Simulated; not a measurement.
# ZrTaS3: one candidate of a structure search, part 2 of 2

Aim: relax a trial structure of ZrTaS3 and see where it ends.

DFT PBE, scalar-relativistic, plane waves, PAW. Earlier steps stand in the parts before.

### Step 5. Final relaxation

The end of the coarse run is made exact in the group found at a tolerance of 0.06 Å and reduced to its primitive cell.

input.yaml reads:

```yaml
crystal:
  lattice:
    - [5.2916181044, 0.0, 0.0]
    - [-2.6458090522, 4.5826757055, 0.0]
    - [0.0, 0.0, 5.6708872011]
  atoms:
    - { symbol: Zr, position: [0.0, 0.0, 0.5], spin: 0.25 }
    - { symbol: Ta, position: [0.0, 0.0, 0.0], spin: 2.19 }
    - { symbol: S, position: [0.5, 0.0, 0.5] }
    - { symbol: S, position: [0.0, 0.5, 0.5] }
    - { symbol: S, position: [0.5, 0.5, 0.5] }
basis:
  ecutwfc: 420
kpoints:
  mp_grid: { grid: [12, 12, 8] }
hamiltonian:
  xc: pbe
scf:
  occupations: { method: gaussian, width: 0.1 }
output:
  forces: true
  stress: true
  eigenvalues: true
  populations: true
  write_density: true
  write_potential: true
  elf: true
  volumetric_format: npy
magnetization:
  spin_polarized: true
relax:
  adjacent_minimum: "off"
  f_tol: 0.01
  max_steps: 80
  cell: { stress_tol: 0.05 }
```

Started as:

```sh
> dft run input.yaml --threads 1 --pin off --max-ram 2560MiB --backend cpu --events-out ev --progress --plain --runs-dir out
```

What it wrote (excerpt; [...] marks lines left out):

```text
Warning: RAYON_NUM_THREADS=1 ignored (pool sized by the plan → 1); use --threads N
[...]
Pseudopotentials: kind: paw
Pseudopotential: Zr, paw, valence charge 12, recommended cutoff 420 eV (normal), Zr.paw
Pseudopotential: Ta, paw, valence charge 13, recommended cutoff 420 eV (normal), Ta.paw
Pseudopotential: S, paw, valence charge 6, recommended cutoff 420 eV (normal), S.paw
Functional definition: PBE
[...]
Crystal: 5 atoms, lattice volume = 137.518 Å³
Basis set: ecut = 420 eV, 2653 PW (Γ), exchange–correlation on 72×72×80 points (8 copies of the dense FFT grid, shifted against one another)
Bands: 28, of which v1, the nominal top of the filled ones, is band 22 counted from 1 (21 counted from 0)
Symmetry: 24 space group operations
Space group: P6/mmm (ITA 191), of the structure as read, at distance tolerance 5.2e-5 Å
[...]
[... band rows left out ...]
[...]
--- Relaxed structure (3 steps of the walk, 3 accepted, 1 SCFs on fresh bases) ---
  F+E_penalty+E_count = -16817.52712258 eV   max|allowed force component| = 9.532e-31 eV/Å   (the final SCF, on the basis selected at the relaxed cell)
  cell:  # Å, volume = 135.4689 Å³
    - [5.300300680537495, 0.0, 0.0]
    - [-2.6501503402687474, 4.590195037041419, 0.0]
    - [0.0, 0.0, 5.568113018481842]
  atoms:
    - { symbol: Zr, position: [-1.2313808752044124e-37, -7.77049140920708e-37, 0.49999999999999994] }
    - { symbol: Ta, position: [-2.1006128157549904e-37, 7.551604327257583e-37, 0.0] }
    - { symbol: S, position: [0.5, -1.2038789507222233e-37, 0.49999999999999994] }
    - { symbol: S, position: [0.0, 0.5, 0.49999999999999994] }
    - { symbol: S, position: [0.5, 0.5, 0.49999999999999994] }
--- Löwdin populations: 5 sites ---
  site symbol       q [e]    m [muB]
     0     Zr     11.7224     0.1804
     1     Ta     12.5904     3.1140
     2      S      6.1422     0.0875
     3      S      6.1422     0.0875
     4      S      6.1422     0.0875
  spilling = 0.006058 (of n_electrons = 43.000000)
```

Run time: 2.3 min. Hardware: 1 thread of Intel Xeon Platinum 8488C (Sapphire Rapids), shared host; peak memory 0.88 GiB.

Step by step:

```csv
step,energy from step 1 (eV/cell),largest force component (eV/Å),pressure (GPa),volume (Å³)
1,0.0000,0.0000,-0.21,137.52
2,-0.0038,0.0000,-0.08,136.56
3,-0.0058,0.0000,0.00,135.47
4,-0.0056,0.0000,0.00,135.47
```

Step 1 is the start. Step 4 repeats the geometry before it on a plane-wave basis chosen anew for that cell, so its energy need not be comparable with the rows above.

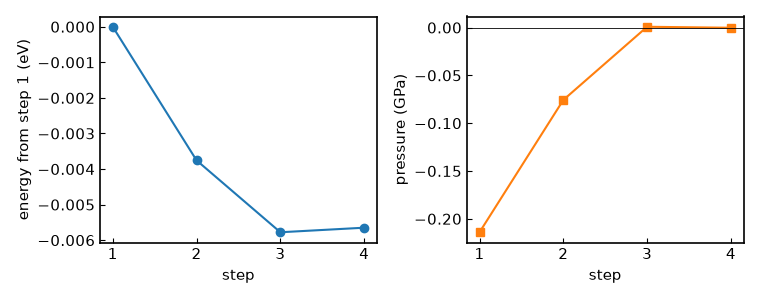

Energy and pressure along the relaxation.

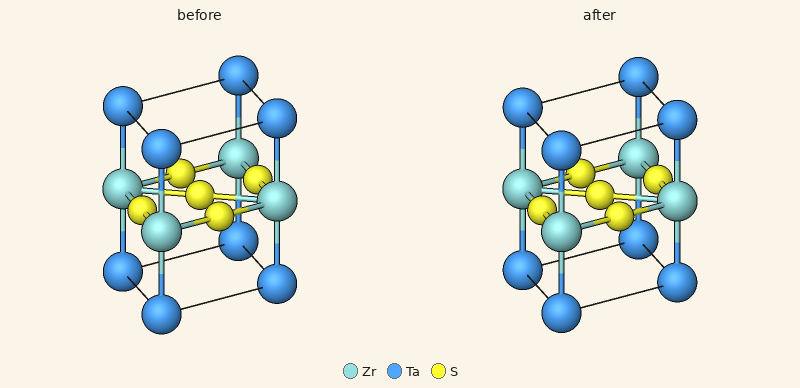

Before and after, at one scale.

|  | before | after | change |
| --- | --- | --- | --- |
| a (Å) | 5.292 | 5.300 | +0.2 % |
| b (Å) | 5.292 | 5.300 | +0.2 % |
| c (Å) | 5.671 | 5.568 | -1.8 % |
| volume (Å³/atom) | 27.50 | 27.09 | -1.5 % |
| shortest distance (Å) | 2.646 | 2.650 | +0.2 % |
| space group (0.01 Å) | P6/mmm | P6/mmm | same |

The run keeps the 24 symmetry operations of the start, so it could not have lowered the symmetry.

By site:

```
atom  moment in the atom's sphere (μB)  Löwdin electrons
 Zr1                              0.11             11.72
 Ta2                              1.83             12.59
  S3                              0.07              6.14
  S4                              0.07              6.14
  S5                              0.07              6.14
```

The Löwdin counts miss 0.26 of the 43 electrons, which the atomic orbitals do not span, so they are no charges.

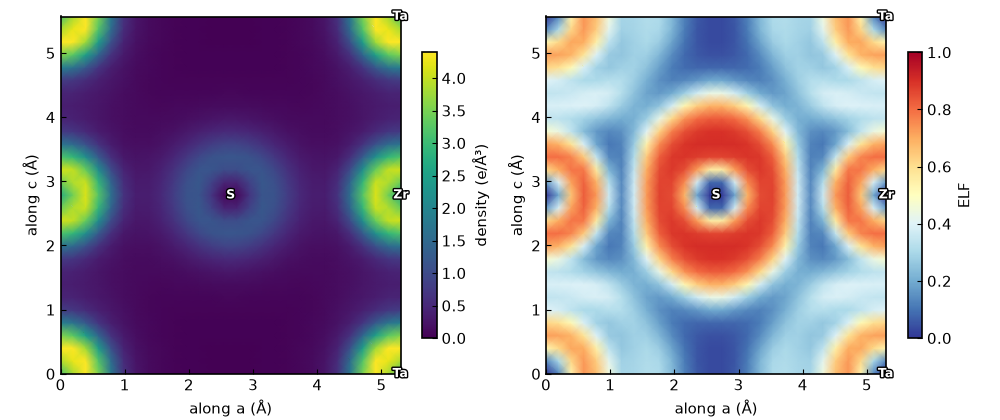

Density (left) and ELF (right) in a lattice plane of the grid's cell (edges 5.30 and 5.57 Å, at 0.000 of the third edge), which holds Zr and Ta and S. Only atoms in the plane are labelled. Both are smooth fields of the valence electrons: close to the nuclei they are not physical.

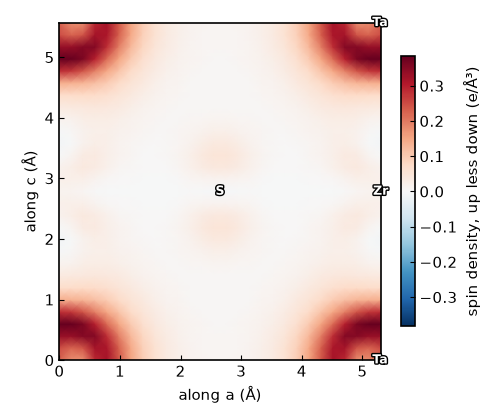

Spin density in a lattice plane of the grid's cell (edges 5.30 and 5.57 Å, at 0.000 of the third edge), which holds Zr and Ta and S.

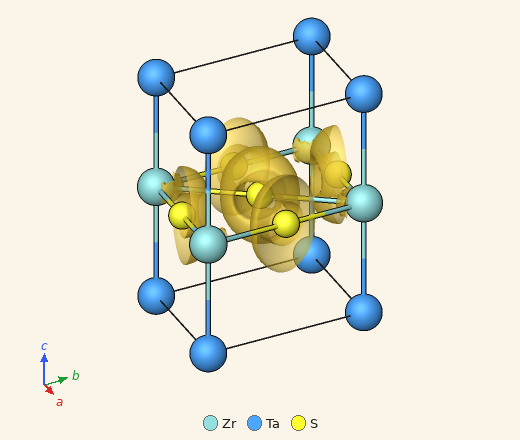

Surface of ELF = 0.81, drawn in one cell.

The highest ELF values outside the cores: 0.90 beside S, off the lines to its neighbours, 0.8 Å from S; 0.87 on the S–Zr line, 0.9 Å from S.

### Step 6. What came out

What follows sums up all 2 parts. Changes of volume or cell count from the first structure of part 1.

| quantity | value |
| --- | --- |
| symmetry at the end (tolerance 0.05 Å) | space group P6/mmm (No. 191) |
| conventional cell | a = 5.300 Å, b = 5.300 Å, c = 5.568 Å, α = 90.00°, β = 90.00°, γ = 120.00° |
| volume | 27.09 Å³/atom |
| energy over the elements | +0.95 eV/atom |
| gap on the mesh | none (metal) |
| total moment | 3.60 μB/cell |

**Reading.** The space group P6/mmm (No. 191) is kept, and the volume per atom grows by 15.0 % from the first guess. The formation energy is positive, so the separate elements lie lower. No finished test with a distortion of lower symmetry is shown, so the end may be a saddle point. Spin-orbit coupling is left out for Ta. An odd count of electrons in a cell without spin polarisation forces a partly filled band, so those cells are metals by count; spin or a larger cell could change that. Other magnetic orders were not searched.
